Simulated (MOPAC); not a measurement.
**C2H6SSi (SMILES C[Si]SC) at PM6-D3**

Aim: the adiabatic ionisation energy of C2H6SSi at PM6-D3, from 2 runs. 

Program for the calculation: MOPAC 23.2.5.

7 further runs of the same task are left out: 1 that didn't finish, 6 set aside as unsound or not needed.

## 1. The molecule

C2H6SSi has 10 atoms, charge 0, and is taken as a singlet. As SMILES, `C[Si]SC`. All atoms were displaced at random from a relaxed shape. The run starts from this shape.

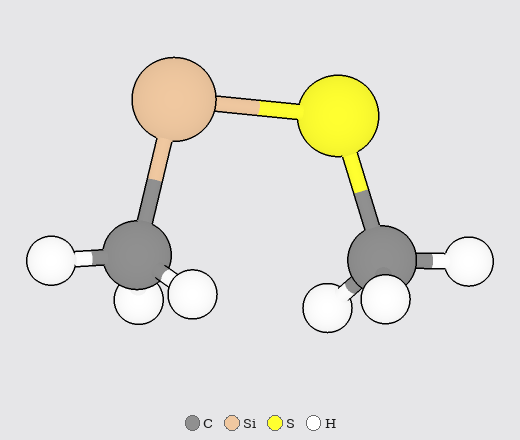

The structure, seen from a chosen angle (carbon grey, silicon light orange, sulfur yellow, hydrogen white).

## 2. A geometry optimisation at PM6-D3

mol.mop

```
PM6-D3 CYCLES=300 GNORM=0.01 MULLIK DISP GRADIENTS AUX(PRECISION=6) THREADS=1
C2H6SSi

C     -0.449353 +1     1.495794 +1     0.216907 +1
Si    -1.537139 +1     0.659733 +1    -1.139895 +1
S     -0.681537 +1    -1.270320 +1    -1.178648 +1
C      0.674775 +1    -1.436147 +1    -0.009716 +1
H     -0.574633 +1     0.963619 +1     1.154350 +1
H      0.582850 +1     1.522547 +1    -0.050041 +1
H     -0.794999 +1     2.523706 +1     0.370703 +1
H      0.331079 +1    -1.275270 +1     1.009149 +1
H      1.494086 +1    -0.758530 +1    -0.242938 +1
H      1.066396 +1    -2.474649 +1    -0.091379 +1
```

On the command line:

```console
$ mopac mol.mop
```

mol.out:

```text
MOPAC v23.2.5
PM6-D3 CALCULATION RESULTS
[...]
 *  GNORM      - EXIT WHEN GRADIENT NORM DROPS BELOW 0.010
[...]
           Empirical Formula: C2 H6 Si S  =    10 atoms
      MOLECULAR POINT GROUP   :   Cs
[...]
 CYCLE:     1 TIME:   0.012 TIME LEFT:  2.00D  GRAD.:    48.816 HEAT:  27.32750
[...]
 CYCLE:   111 TIME:   0.004 TIME LEFT:  2.00D  GRAD.:     0.084 HEAT:  22.68505
[...]
     SCF FIELD WAS ACHIEVED
[...]
                              SUM =         22.68507 KCAL/MOL = FINAL HEAT OF FORMATION
          TOTAL ENERGY            =       -572.98411 EV
          ELECTRONIC ENERGY       =      -1781.00650 EV
          CORE-CORE REPULSION     =       1208.02239 EV
          COSMO AREA              =        135.78 SQUARE ANGSTROMS
          COSMO VOLUME            =        125.23 CUBIC ANGSTROMS
          GRADIENT NORM           =          0.08369          =       0.02646 PER ATOM
          IONIZATION POTENTIAL    =          7.634042 EV
          HOMO LUMO ENERGIES (EV) =         -7.634 -0.855
          NO. OF FILLED LEVELS    =         12
          MOLECULAR WEIGHT        =         90.2149         POINT GROUP:  C1
[...]
                             CARTESIAN COORDINATES
   1    C       -0.832257570     2.158115971     0.123931914
   2   Si       -1.310357571     0.667022137    -0.925113324
   3    S       -0.517869429    -1.192347871    -0.978894120
   4    C        0.779774847    -2.176074805    -0.207232895
   5    H       -0.902064650     1.965193062     1.204557273
   6    H        0.194981219     2.503702707    -0.064565069
   7    H       -1.504582327     3.003476093    -0.098440939
   8    H        0.499828101    -2.456964102     0.812841621
   9    H        1.727595549    -1.631597539    -0.171658004
  10    H        0.928172311    -3.092719981    -0.790467518
           Empirical Formula: C2 H6 Si S  =    10 atoms
[...]
              NET ATOMIC CHARGES AND DIPOLE CONTRIBUTIONS
  ATOM NO.   TYPE          CHARGE      No. of ELECS.   s-Pop       p-Pop       d-Pop
    1          C          -0.810108        4.8101     1.08899     3.72112
    2         Si           0.398958        3.6010     1.76688     1.46567     0.36849
    3          S          -0.158970        6.1590     1.87273     4.16186     0.12438
    4          C          -0.530071        4.5301     1.10389     3.42618
    5          H           0.195293        0.8047     0.80471
    6          H           0.195291        0.8047     0.80471
    7          H           0.196698        0.8033     0.80330
    8          H           0.169809        0.8302     0.83019
    9          H           0.167753        0.8322     0.83225
   10          H           0.175347        0.8247     0.82465
 DIPOLE           X         Y         Z       TOTAL
 POINT-CHG.    -0.366     0.438    -0.145     0.589
 HYBRID         1.500     0.777     1.681     2.383
 SUM            1.134     1.215     1.536     2.263
[...]
 * JOB ENDED NORMALLY *
[...]
```

Run time: 0.56 s. Hardware: 1 thread of Arm Neoverse N1, shared host.

The path in brief:

| step | energy from the first frame kept (eV) | largest force (eV/Å) |
| --- | --- | --- |
| 0 | 0.0000 | 1.3812 |
| 5 | -0.0724 | 0.4670 |
| 10 | -0.0986 | 0.1843 |
| 15 | -0.1386 | 0.1382 |
| 20 | -0.1655 | 0.1428 |
| 25 | -0.1930 | 0.0842 |
| 30 | -0.1992 | 0.0742 |
| 35 | -0.2011 | 0.0220 |
| 40 | -0.2012 | 0.0065 |
| 45 | -0.2012 | 0.0060 |
| 50 | -0.2012 | 0.0015 |
| 55 | -0.2012 | 0.0009 |
| 60 | -0.2012 | 0.0047 |
| 65 | -0.2011 | 0.0182 |
| 70 | -0.2012 | 0.0013 |
| 75 | -0.2012 | 0.0019 |
| 80 | -0.2012 | 0.0321 |
| 85 | -0.2013 | 0.0023 |
| 90 | -0.2013 | 0.0043 |
| 95 | -0.2013 | 0.0296 |
| 100 | -0.2012 | 0.0122 |
| 105 | -0.2013 | 0.0028 |
| 110 | -0.2013 | 0.0018 |

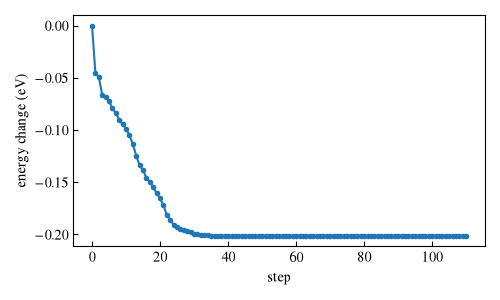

Energy along the run.

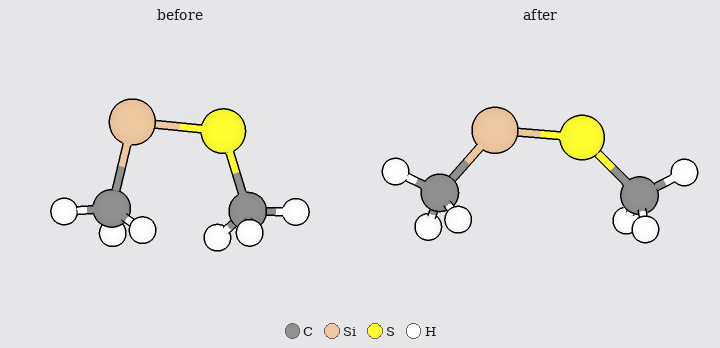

Before and after, at one scale.

After the run. Bond lengths: C1–Si2 1.885 Å, Si2–S3 2.022 Å, S3–C4 1.802 Å, C1–H5 1.100 Å, C1–H6 1.100 Å, C1–H7 1.103 Å, C4–H8 1.094 Å, C4–H9 1.094 Å, C4–H10 1.097 Å. Some angles: C1–Si2–S3 130.0°, Si2–S3–C4 140.6°, Si2–C1–H5 113.1°, Si2–C1–H6 113.0°, Si2–C1–H7 109.9°, S3–C4–H8 110.8°, S3–C4–H9 111.5°, S3–C4–H10 109.0°, H5–C1–H6 106.4°, H5–C1–H7 107.1°.

## 3. The doublet cation: a structure relaxation at PM6-D3

c2h6ssi.mop

```
DOUBLET UHF CYCLES=300 CHARGE=1 GNORM=0.05 DISP PM6-D3 AUX(PRECISION=6) THREADS=1
C2H6SSi optimise

C     -0.832258 1     2.158116 1     0.123932 1
Si    -1.310358 1     0.667022 1    -0.925113 1
S     -0.517869 1    -1.192348 1    -0.978894 1
C      0.779775 1    -2.176075 1    -0.207233 1
H     -0.902065 1     1.965193 1     1.204557 1
H      0.194981 1     2.503703 1    -0.064565 1
H     -1.504582 1     3.003476 1    -0.098441 1
H      0.499828 1    -2.456964 1     0.812842 1
H      1.727596 1    -1.631598 1    -0.171658 1
H      0.928172 1    -3.092720 1    -0.790468 1
```

On the command line:

```console
$ mopac c2h6ssi.mop
```

c2h6ssi.out:

```text
MOPAC v23.2.5
PM6-D3 CALCULATION RESULTS
[...]
 *  GNORM      - EXIT WHEN GRADIENT NORM DROPS BELOW 0.050
[...]
           Empirical Formula: C2 H6 Si S  =    10 atoms
      MOLECULAR POINT GROUP   :   C1
[...]
 CYCLE:     1 TIME:   0.016 TIME LEFT:  2.00D  GRAD.:    64.775 HEAT:  193.4030
[...]
 CYCLE:    61 TIME:   0.004 TIME LEFT:  2.00D  GRAD.:     0.036 HEAT:  187.0123
[...]
     SCF FIELD WAS ACHIEVED
[...]
                              SUM =        187.01234 KCAL/MOL = FINAL HEAT OF FORMATION
          TOTAL ENERGY            =       -565.85971 EV
          ELECTRONIC ENERGY       =      -1774.12530 EV
          CORE-CORE REPULSION     =       1208.26558 EV
          COSMO AREA              =        133.45 SQUARE ANGSTROMS
          COSMO VOLUME            =        123.65 CUBIC ANGSTROMS
          GRADIENT NORM           =          0.03616          =       0.01143 PER ATOM
          IONIZATION POTENTIAL    =         12.527777 EV
          ALPHA SOMO LUMO (EV)    =        -12.528 -5.225
          BETA  SOMO LUMO (EV)    =        -13.723 -6.582
          NO. OF ALPHA ELECTRONS  =         12
          NO. OF BETA  ELECTRONS  =         11
          MOLECULAR WEIGHT        =         90.2149         POINT GROUP:  C1
[...]
                             CARTESIAN COORDINATES
   1    C       -0.894537567     2.205408826     0.106240978
   2   Si       -1.083017307     0.618884515    -0.750168703
   3    S       -0.578436750    -1.270251059    -1.098871870
   4    C        0.727343977    -2.141132909    -0.228307121
   5    H       -1.015324447     2.138919725     1.210874431
   6    H        0.096148544     2.687719996    -0.053141347
   7    H       -1.641792643     2.965625786    -0.220719057
   8    H        0.473609566    -2.347868549     0.822397423
   9    H        1.696581291    -1.623052281    -0.254580382
  10    H        0.872216997    -3.120662595    -0.725567847
           Empirical Formula: C2 H6 Si S  =    10 atoms
[...]
              NET ATOMIC CHARGES AND DIPOLE CONTRIBUTIONS
  ATOM NO.   TYPE          CHARGE      No. of ELECS.   s-Pop       p-Pop       d-Pop
    1          C          -0.828952        4.8290     1.09482     3.73413
    2         Si           0.979342        3.0207     1.42547     1.13741     0.45777
    3          S           0.042956        5.9570     1.86743     3.92398     0.16564
    4          C          -0.531106        4.5311     1.10949     3.42161
    5          H           0.238383        0.7616     0.76162
    6          H           0.238532        0.7615     0.76147
    7          H           0.241566        0.7584     0.75843
    8          H           0.202489        0.7975     0.79751
    9          H           0.199806        0.8002     0.80019
   10          H           0.216985        0.7830     0.78302
 DIPOLE           X         Y         Z       TOTAL
 POINT-CHG.    -0.779     2.370     0.306     2.514
 HYBRID         0.404     0.389     0.545     0.782
 SUM           -0.376     2.759     0.852     2.912
[...]
 * JOB ENDED NORMALLY *
[...]
```

Wall time 0.46 s (1 thread of Arm Neoverse N1, shared host).

Steps, from the record of the run:

| step | energy from the first frame kept (eV) | largest force (eV/Å) |
| --- | --- | --- |
| 0 | 0.0000 | 1.8640 |
| 3 | -0.1823 | 1.0172 |
| 6 | -0.2310 | 0.6279 |
| 9 | -0.2586 | 0.1339 |
| 12 | -0.2731 | 0.0948 |
| 15 | -0.2753 | 0.0273 |
| 18 | -0.2757 | 0.0192 |
| 21 | -0.2760 | 0.0387 |
| 24 | -0.2764 | 0.0132 |
| 27 | -0.2765 | 0.0065 |
| 30 | -0.2765 | 0.0053 |
| 33 | -0.2765 | 0.0101 |
| 36 | -0.2766 | 0.0218 |
| 39 | -0.2770 | 0.0287 |
| 42 | -0.2771 | 0.0116 |
| 45 | -0.2771 | 0.0044 |
| 48 | -0.2771 | 0.0021 |
| 51 | -0.2771 | 0.0277 |
| 54 | -0.2771 | 0.0016 |
| 57 | -0.2771 | 0.0057 |
| 60 | -0.2771 | 0.0010 |

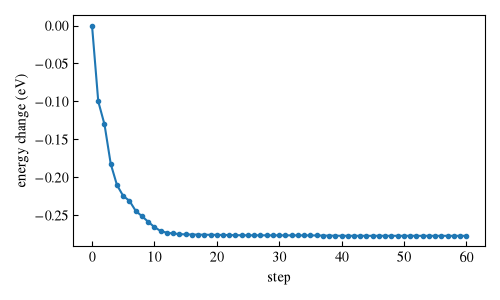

Energy along the run.

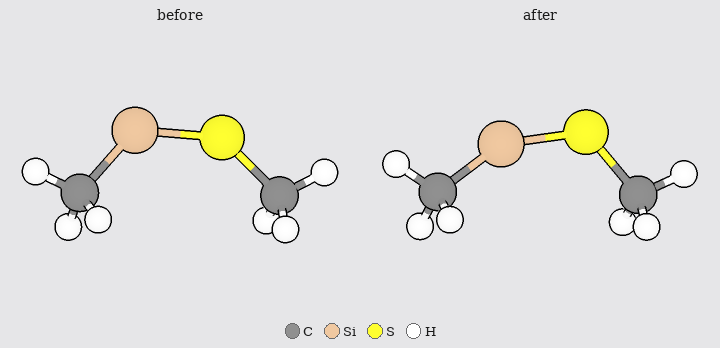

Before and after, at one scale.

After the run. Bond lengths: C1–Si2 1.813 Å, Si2–S3 1.986 Å, S3–C4 1.795 Å, C1–H5 1.113 Å, C1–H6 1.113 Å, C1–H7 1.115 Å, C4–H8 1.100 Å, C4–H9 1.099 Å, C4–H10 1.108 Å. Some angles: C1–Si2–S3 152.7°, Si2–S3–C4 124.1°, Si2–C1–H5 113.9°, Si2–C1–H6 113.8°, Si2–C1–H7 112.9°, S3–C4–H8 112.7°, S3–C4–H9 113.7°, S3–C4–H10 107.8°, H5–C1–H6 105.3°, H5–C1–H7 105.0°.

## 4. Results

Level: PM6-D3.

| quantity | value |
| --- | --- |
| run 1, PM6-D3: total energy at the end | -21.05678 Eh |
| run 1, PM6-D3: dipole moment | 2.26 D |
| run 1, PM6-D3: HOMO energy | -7.63 eV |
| run 1, PM6-D3: LUMO energy | -0.85 eV |
| run 1, PM6-D3: HOMO–LUMO gap | 6.78 eV |
| run 1, PM6-D3: dispersion energy | -4.35 kJ/mol |
| run 1, PM6-D3: heat of formation | 22.7 kcal/mol |
| doublet cation: total energy at the end | -20.79496 Eh |
| doublet cation: HOMO energy (over α and β) | -12.53 eV |
| doublet cation: LUMO energy (over α and β) | -6.58 eV |
| doublet cation: dispersion energy | -4.21 kJ/mol |
| doublet cation: heat of formation | 187.0 kcal/mol |
| doublet cation: ⟨S²⟩ | 0.767 |
| adiabatic ionisation energy (to the doublet cation, no zero-point term) | 7.126 eV |

The adiabatic ionisation energy (to the doublet cation, no zero-point term) is 7.13 eV (688 kJ/mol). The optimisation (run 1, PM6-D3) took 110 steps and changed the energy by -0.201 eV. Mulliken charges (run 1, PM6-D3) run from -1.03 on C1 to +0.74 on Si2. The optimisation (doublet cation) took 60 steps and changed the energy by -0.277 eV.
